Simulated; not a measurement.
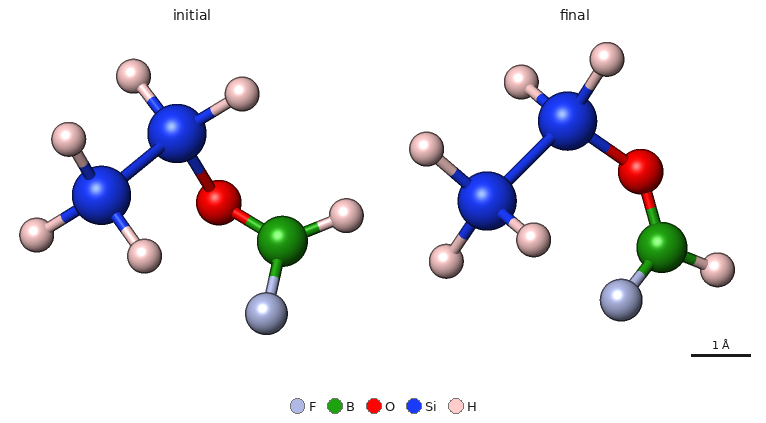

The structure of BSi2H6OF (coarse preliminary run) before (left) and after (right) a relaxation, at one scale.

A ball-and-stick model, seen from a free direction.

The start comes from a force field.

All numbers below come from RKS PBE-D4/def2-SVP. Set-up: force threshold 0.03 eV/Å; at most 200 steps.

What changed between the two?

Answer. The energy falls by 25.8 kcal/mol in 14 geometry steps. The largest force component goes from 3.3 to 0.02 eV/Å. An H atom moves most after the best rigid fit: 1.16 Å. Largest moves by element: H 1.16 Å, O 1.00 Å, F 0.57 Å, Si 0.31 Å, B 0.19 Å. Among the contacts that change: Si–Si 2.226 → 2.358 Å, B–F 1.474 → 1.347 Å, B–O 1.437 → 1.350 Å, H–Si 1.428 → 1.503 Å. Among the angles between lasting bonds that change: B–O–Si 108.5° → 133.4°, F–B–H 122.6° → 118.6°, O–Si–H 110.2° → 106.2°. Among other motions, groups turn about B–O by about 90°, O–Si by about 80°.

Time and hardware: the run behind this (11 atoms in its input) took 19 s on 4 threads of Arm Neoverse V1. Launch command: `dft run in.yaml --threads 4 --pin off --events-out ev --progress --plain --max-ram 10444MiB`. The host was shared, so the time is rough. The program was a development build.
